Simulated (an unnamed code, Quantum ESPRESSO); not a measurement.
# Evanescent states of TiO2, fluorite type, lattice constant set to 4.757 Å, part 4 of 4

Aim: how fast states decay in the gap of TiO2, fluorite type, lattice constant set to 4.757 Å.

Quantum ESPRESSO 7.5; plane-wave DFT, LDA, GBRV ultrasoft pseudopotentials; cross-check by the unnamed code with PAW datasets.

So far. Step 2 (SCF with pw.x): The run needed 31 iterations to bring the estimated error under 1e-09 Ry.

The structure was built from a prototype and need not be the compound's stable phase.

**6. Cross-check with the unnamed code**

A second code with its own PAW datasets, on the same atoms.

Level of this step: plane-wave DFT, LDA, unnamed-code PAW (unnamed code).

input.yaml reads:

```yaml
crystal:
  lattice:
    - [3.3637069581, 0.0, 0.0]
    - [0.0, 3.3637069581, 0.0]
    - [0.0, 0.0, 4.757]
  atoms:
    - { symbol: Ti, position: [0.0, 0.0, 0.0] }
    - { symbol: O, position: [0.5, 0.0, 0.25] }
    - { symbol: O, position: [0.0, 0.5, 0.25] }
    - { symbol: Ti, position: [0.5, 0.5, 0.5] }
    - { symbol: O, position: [0.5, 0.0, 0.75] }
    - { symbol: O, position: [0.0, 0.5, 0.75] }
kpoints:
  mp_grid: { grid: [8, 8, 6] }
hamiltonian:
  xc: lda
scf:
  occupations: { method: fixed }
  convergence: { dr2_threshold: 1.0e-09 }
output:
  transmission:
    leads: [[0, 0]]
    kpoints: [[0, 0], [0.5, 0], [0.5, 0.5], [0.25, 0]]
    e_range: [-1.92, 7.44]
    de: 0.24
```

On the command line:

```sh
$ dft run input.yaml --threads 2 --pin off --max-ram 4096MiB --backend cpu --events-out ev --progress --plain --runs-dir out
```

Numbers of over 12 decimals in the logs are rounded to 6 here.

The log of the run:

```text
Engine: dft, x86_64-unknown-linux-gnu
Pseudopotentials: kind: paw
Pseudopotential: Ti, paw, valence charge 12, recommended cutoff 420 eV (normal), Ti.paw
Pseudopotential: O, paw, valence charge 6, recommended cutoff 420 eV (normal), O.paw
Functional definition: SPW92
  exchange = slater_x
  correlation = pw_c
Crystal: 6 atoms, lattice volume = 53.823 Å³
Basis set: ecut = 420 eV, 1055 PW (Γ)
Bands: 30, of which v1, the nominal top of the filled ones, is band 24 counted from 1 (23 counted from 0)
Symmetry: 32 space group operations
Space group: Fm-3m (ITA 225), of the structure as read, at distance tolerance 3.8e-5 Å
k-points: 60 of 384
Non-local potential: Ti, projectors of the file, l = 0: 3, l = 1: 2, l = 2: 3, l = 3: 1
Non-local potential: O, projectors of the file, l = 0: 2, l = 1: 2, l = 2: 1
PAW form: soft (Blöchl's): semilocal exchange-correlation on the pseudo side does not see the compensation charge
PAW frozen core: Ti, regenerated for the run's functional, and the local potential with it (the file was generated under x = pbe(κ = 0.804, μ = 0.219515), c = pbe(β = 0.066725))
PAW frozen core: O, regenerated for the run's functional, and the local potential with it (the file was generated under x = pbe(κ = 0.804, μ = 0.219515), c = pbe(β = 0.066725))
PAW one-centre angular grid: Ti, 590 points (default); XC on 64 Gauss nodes
PAW one-centre angular grid: O, 110 points (default); XC on 64 Gauss nodes
Initial density: superposition of atomic densities (neutral atoms: chi_scale 0, normalization atom), corrected by the library's trained network
Initial wavefunctions: pseudopotential atomic-orbital guess
Functional: x = slater, c = lda
SCF iter   1: F=—  HF=-7129.150529 eV  |F-HF|=—  |Δ(HF+E_count)|=         —  Δρ=2.02e-2  dr2=1.91e-1  ethr=1.77e-3  ⟨swp⟩=3.9  Hψ=6731  notcnv=0  defer=147
preconditioner: auto → Resta (q_TF=auto, 2.677 Å⁻¹)  ε∞=10.3  [insulator: Δε(μ)=0.839 eV  Ē_g=9.399 eV  n_scr=20 (ndim 8)  ℏωp=28.6 eV  f_vac=0.022  ε∞_Penn≈10.3]
SCF iter   2: F=—  HF=-7129.119350 eV  |F-HF|=—  |Δ(HF+E_count)|=   3.12e-2  Δρ=1.04e-2  dr2=4.61e-2  ethr=3.97e-4  ⟨swp⟩=2.1  Hψ=3028  notcnv=0  defer=225
SCF iter   3: F=—  HF=-7129.111423 eV  |F-HF|=—  |Δ(HF+E_count)|=   7.93e-3  Δρ=3.71e-3  dr2=4.70e-3  ethr=9.61e-5  ⟨swp⟩=2.0  Hψ=2512  notcnv=0  defer=215
SCF iter   4: F=—  HF=-7129.110219 eV  |F-HF|=—  |Δ(HF+E_count)|=   1.20e-3  Δρ=8.45e-4  dr2=2.48e-4  ethr=9.80e-6  ⟨swp⟩=2.7  Hψ=3108  notcnv=0  defer=232
SCF iter   5: F=—  HF=-7129.110170 eV  |F-HF|=—  |Δ(HF+E_count)|=   4.87e-5  Δρ=1.27e-4  dr2=1.17e-5  ethr=5.16e-7  ⟨swp⟩=2.1  Hψ=2703  notcnv=0  defer=125
SCF iter   6: F=—  HF=-7129.110166 eV  |F-HF|=—  |Δ(HF+E_count)|=   3.80e-6  Δρ=4.77e-5  dr2=1.04e-6  ethr=2.44e-8  ⟨swp⟩=2.0  Hψ=2370  notcnv=0  defer=120
SCF iter   7: F=—  HF=-7129.110167 eV  |F-HF|=—  |Δ(HF+E_count)|=   1.01e-6  Δρ=8.78e-6  dr2=4.50e-8  ethr=2.16e-9  ⟨swp⟩=2.7  Hψ=2921  notcnv=0  defer=120
SCF iter   8: F=—  HF=-7129.110167 eV  |F-HF|=—  |Δ(HF+E_count)|=   3.82e-9  Δρ=2.24e-6  dr2=2.75e-9  ethr=9.38e-11  ⟨swp⟩=2.0  Hψ=2221  notcnv=0  defer=120
SCF iter   9: F=-7129.110167 eV  HF=-7129.110167 eV  |F-HF|=1.55e-11  |Δ(HF+E_count)|=  2.45e-10  Δρ=2.41e-7  dr2=2.54e-11  ethr=2.08e-12  ⟨swp⟩=7.7  Hψ=5329  notcnv=0
SCF 1 converged in 9 iterations: F = -7129.110167 eV  dr2 = 2.54e-11
  greatest PAW one-centre occupation: 0.999 electrons in one spin orbital (limit 2), on the Ti atom at site 3 (counted from 0), in its partial waves of l = 0
transmission: 10 of 40 steps passed
transmission: 20 of 40 steps passed
transmission: 30 of 40 steps passed
transmission: 40 of 40 steps passed
SCF converged after 9 iterations
Free energy (F): -7129.110167 eV
Harris-Foulkes:  -7129.110167 eV  (|F-HF|=1.55e-11)
Internal energy: -7129.110167 eV  (E = F + TS)
E sigma→0 (E₀):  -7129.110167 eV
Fermi energy:    12.291578 eV
--- Per-component energies (eV) ---
  E_band       = -269.958017
  E_kinetic    = 1246.506400
  E_local      = -2547.268086  (includes V_loc(G=0)·N_el)
  E_nonlocal   = 212.867383
  E_hartree    = 960.640756
  E_xc         = -488.020627
  E_vxc        = -622.367082  (∫ρ·V_xc dr)
  E_paw        = -2580.490664  (= ΣΔE_a)
  E_vpaw       = -480.988360  (= ΣTr[D̂ρ^β])
  E_aug_tail   = 0.010316  (compensation charges beyond the density's cutoff)
  E_ewald      = -3934.395232
  E_core_change = 1.039587  (= ΣΔE_core)
  E_smearing   = -0.000000  (= −TS)
  E_closure    = -0.000000  (closes the sum)
  Σ components = -7129.110167   (vs F -7129.110167, Δ=0.00e0)
--- Band table (eV; the first three rows and the last of 60) ---
  k-point 0: bands = [... 20 lower, 11.3897, 11.3897, 11.3897, 12.2916, 13.3322, 13.3322, 14.0809, 14.0930, ... 2 higher]
  k-point 1: bands = [... 20 lower, 10.6011, 11.3940, 11.3940, 11.5944, 13.3796, 13.6870, 14.0380, 14.1327, ... 2 higher]
  k-point 2: bands = [... 20 lower, 10.7896, 10.7896, 11.3580, 11.3580, 13.5114, 13.8911, 14.0922, 14.2363, ... 2 higher]
  k-point 59: bands = [... 20 lower, 10.2463, 10.2463, 12.0386, 12.0386, 14.1275, 14.1275, 14.4929, 14.4929, ... 2 higher]
--- Transmission ---
  basis      : 97 plane waves across, 10 finite elements along
  points     : 4, as listed
  energies   : 40 from -1.920000 to 7.440000 eV about the Fermi level, 0.240000 eV apart; the leads are filled to 0.520305 eV, and channels, transmission and decay are at 0.480000 eV
  crystal 0  : O4Ti2, at the sites [0, 0], period 4.7570 Å: whole cells are its period
    offset         : up to 0.0000 Å between an atom of the period and one for which it stands
    channels       : 0.000000e0 a spin
    conductance    : none, the energies end too early or step too widely for 300 K: set another output.transmission.e_range or a lower de, or, where they end at an eighth of basis.ecutwfc, a higher one
    slowest decay  : 0.1567 /Å at (0.0000, 0.0000)
```

Run time: 14 s. Hardware: 2 threads of Intel Xeon Platinum 8488C (Sapphire Rapids), shared host; peak memory 0.47 GiB; 18 s of CPU time.

This step gave:

```
free energy                                      : -7129.1102 eV
gap by band count                                : 1.041 eV
symmetry operations                              : 32
slowest decay at the grid energy nearest mid-gap : 0.1567 Å⁻¹
peak of the smallest κ at the zone centre        : 0.1567 Å⁻¹
peak of the smallest κ at (1/2, 0)               : 0.4031 Å⁻¹
peak of the smallest κ at (1/2, 1/2)             : 0.4789 Å⁻¹
peak of the smallest κ at (1/4, 0)               : 0.2334 Å⁻¹
valence top, on the run's zero                   : 12.29 eV
```

K across = (0, 0) in the cell's reciprocal vectors; values within 0.0025 1/Å of each other count once, columns are sorted by size at each energy, a dash where no further value was kept. The Im kz of the slowest decaying states by energy, zero at the highest filled level of the SCF mesh:

```csv
energy (eV),decay 1 (Å⁻¹),decay 2 (Å⁻¹),decay 3 (Å⁻¹)
-0.96,0.363,0.951,1.16
0.00,0.0119,0.170,0.569
0.96,0.0819,0.204,0.280
1.92,0.224,0.310,0.654
2.88,0.122,0.544,0.609
4.08,0.379,0.534,0.668
5.04,0.482,0.686,0.692
6.00,0.281,0.414,0.578
6.96,0.298,0.451,0.655
```

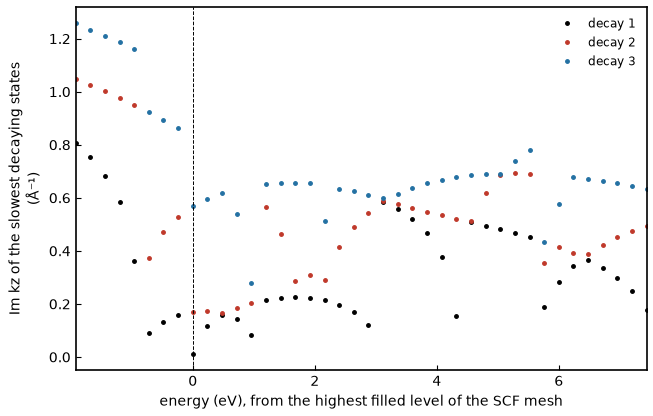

Im kz of the slowest decaying states, plotted against energy.

K across = (0, 0) in the cell's reciprocal vectors. Table of Re kz of states that move upwards by energy, zero at the highest filled level of the SCF mesh:

```csv
energy (eV),channel 1 (Å⁻¹),channel 2 (Å⁻¹),channel 3 (Å⁻¹),channel 4 (Å⁻¹)
-0.96,-0.491,-0.491,-0.265,-0.0530
0.00,-,-,-,-
0.96,-,-,-,-
1.92,0.385,0.556,-,-
2.88,-,-,-,-
4.08,0.373,-,-,-
5.04,-0.601,-0.398,-0.398,-
6.00,-,-,-,-
```

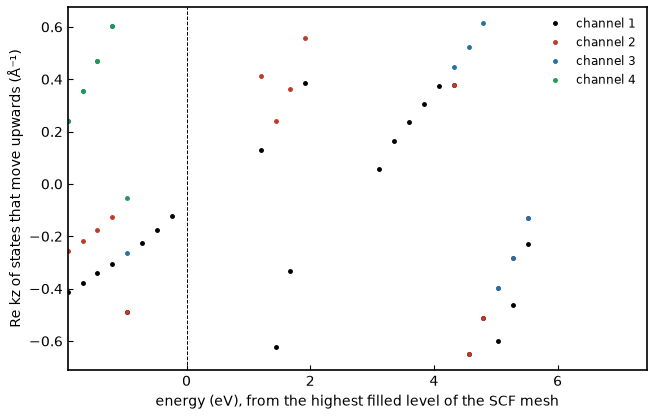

Re kz of states that move upwards, plotted against energy.

K across = (1/2, 0) in the cell's reciprocal vectors; values within 0.0025 1/Å of each other count once, columns are sorted by size at each energy, a dash where no further value was kept. Im kz of the slowest decaying states against energy, zero at the highest filled level of the SCF mesh:

```csv
energy (eV),decay 1 (Å⁻¹),decay 2 (Å⁻¹),decay 3 (Å⁻¹)
-1.92,0.319,0.420,1.27
-1.44,0.380,0.513,1.20
-0.72,0.286,0.416,0.592
-0.24,0.389,0.413,0.616
0.00,0.403,0.429,0.619
0.24,0.387,0.464,0.617
0.72,0.332,0.512,0.605
1.44,0.0732,0.672,-
1.92,0.470,0.734,-
2.40,0.211,0.460,0.782
3.12,0.387,0.505,0.826
3.60,0.430,0.633,0.843
4.08,0.432,0.694,0.852
4.80,0.250,0.744,0.854
5.28,0.183,0.319,0.764
5.76,0.388,0.650,0.780
6.24,0.496,0.799,0.829
6.96,0.572,0.806,0.846
7.44,0.578,0.789,0.894
```

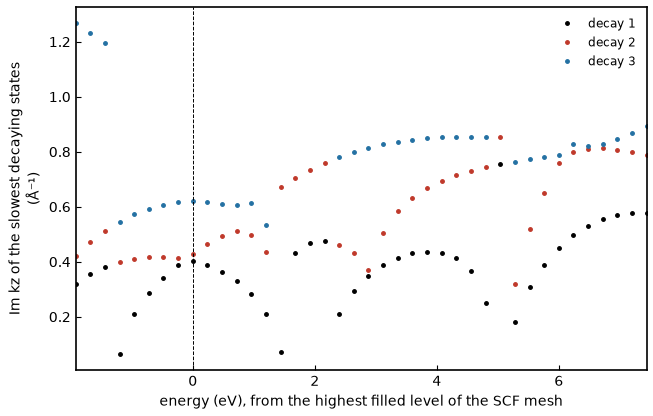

Im kz of the slowest decaying states, plotted against energy.

K across = (1/2, 1/2) in the cell's reciprocal vectors; values within 0.0025 1/Å of each other count once, columns are sorted by size at each energy, a dash where no further value was kept. Table of Im kz of the slowest decaying states by energy, zero at the highest filled level of the SCF mesh:

```csv
energy (eV),decay 1 (Å⁻¹),decay 2 (Å⁻¹),decay 3 (Å⁻¹)
-0.96,0.488,0.563,0.572
0.00,0.0282,0.536,0.794
0.96,0.444,0.596,1.01
1.92,0.494,0.686,0.988
2.88,0.482,0.676,0.713
4.08,0.417,0.713,0.969
5.04,0.373,0.614,0.891
6.00,0.488,0.835,0.916
6.96,0.540,0.925,0.954
```

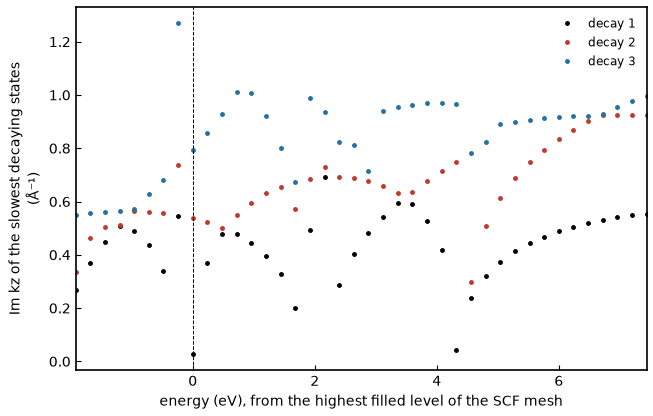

Im kz of the slowest decaying states against energy.

K across = (1/4, 0) in the cell's reciprocal vectors; values within 0.0025 1/Å of each other count once, columns are sorted by size at each energy, a dash where no further value was kept. Im kz of the slowest decaying states against energy, zero at the highest filled level of the SCF mesh:

```csv
energy (eV),decay 1 (Å⁻¹),decay 2 (Å⁻¹),decay 3 (Å⁻¹)
-0.96,0.395,0.640,0.848
0.00,0.184,0.217,0.437
0.96,0.203,0.275,0.343
1.92,0.138,0.489,0.538
2.88,0.301,0.446,0.536
4.08,0.425,0.648,0.687
5.04,0.687,0.794,0.857
6.00,0.435,0.531,0.660
6.96,0.502,0.578,0.767
```

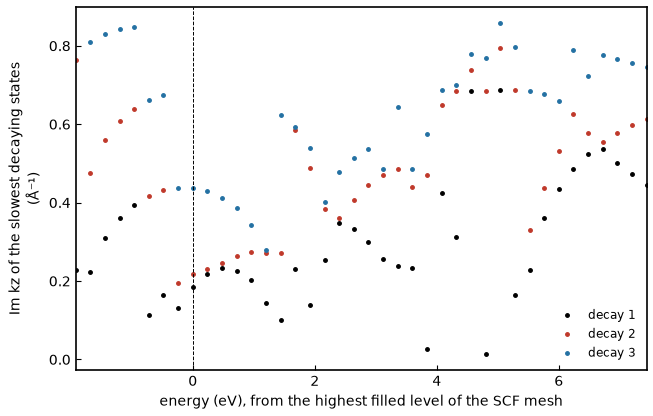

Im kz of the slowest decaying states against energy.

**7. By hand**

T falls as exp(−2κd). With κ = 0.155 1/Å, 10 Å of barrier pass exp(−2 × 0.155 × 10) = 0.045 of that channel, interfaces aside.

**8. Outcome**

| Item | Value |
| --- | --- |
| gap on the SCF mesh | 1.04 eV |
| smallest κ at mid-gap among the four k points, at the zone centre | 0.155 Å⁻¹ |
| peak of the smallest κ in the stop band at the zone centre | 0.157 Å⁻¹ |
| peak of the smallest κ in the stop band at (1/2, 0) | 0.404 Å⁻¹ |
| peak of the smallest κ in the stop band at (1/2, 1/2) | 0.477 Å⁻¹ |
| peak of the smallest κ in the stop band at (1/4, 0) | 0.234 Å⁻¹ |
| energy of the peak at the zone centre, over the highest filled level | 0.48 eV |
| peak at the zone centre by the unnamed code | 0.157 Å⁻¹ |

With a gap of 1.04 eV on the mesh, the smallest κ at mid-gap among the four k points, at the zone centre is 0.155 Å⁻¹ (LDA, GBRV ultrasoft). For a barrier with the Fermi level at mid-gap the slowest state found, at the zone centre, loses a factor of ten in probability every 7.4 Å or so. Stop bands away from the zone centre are mostly wider than the gap, so their peaks can lie above the conduction bottom. At the zone centre pwcond's peak is 0.157 and the unnamed code's 0.157 1/Å, 0 % apart. The gap holds only 4 points of the energy grid, so peaks are resolved roughly. The cell is the a/√2 one, turned by 45°, with two primitive cells, so X along [001] folds onto kz = 0. A semilocal gap is too small, often by a third to a half and by more in narrow-gap crystals, so real barriers decay faster.

[Logs are printed without paths, hosts, clocks, repeated set-up lines and the standing remarks that a program may print on its own settings, such as how far it seeks lower states.]

[Hosts, paths, dates, database ids (printed as entryN), source tags and the programs' standing remarks are cut or masked in the printed files.]

[Maps of the electrostatic potential energy from the unnamed code leave out the sawtooth potential of an applied field or a dipole correction, so their vacuum need not be flat; planar profiles and work functions include it.]
